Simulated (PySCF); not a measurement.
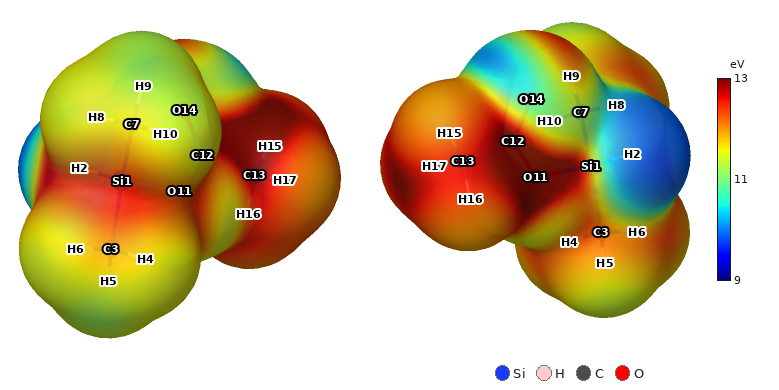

Figure 1: SiHMe2(OAc) (C4H10O2Si). Average local ionisation energy on the surface of electron density 0.001 a.u. (back view left, front view right).

Method: B3LYP/def2-SVPD; geometry: GFN2-xTB; program: PySCF. No frequency check shows the geometry to be a minimum.

### Locate the minima of the map.

The lowest value is 9.8 eV, 1.5 Å from H2. Further minima include 10.1 eV, near O14 (1.87 Å) and H15 (2.03 Å); 11.1 eV, near H10 (1.85 Å), H9 (1.85 Å), H8 (1.97 Å) and C7 (1.98 Å); 11.1 eV, near H6 (1.79 Å), H4 (1.87 Å) and C3 (2.00 Å). For comparison, the highest occupied orbital lies at −7.7 eV.

Run time: the PySCF run behind this (17 atoms in its input) needed 73 s of wall time on one thread of Intel Xeon at 2.5 GHz (Skylake/Cascade Lake). The host was shared with other jobs.
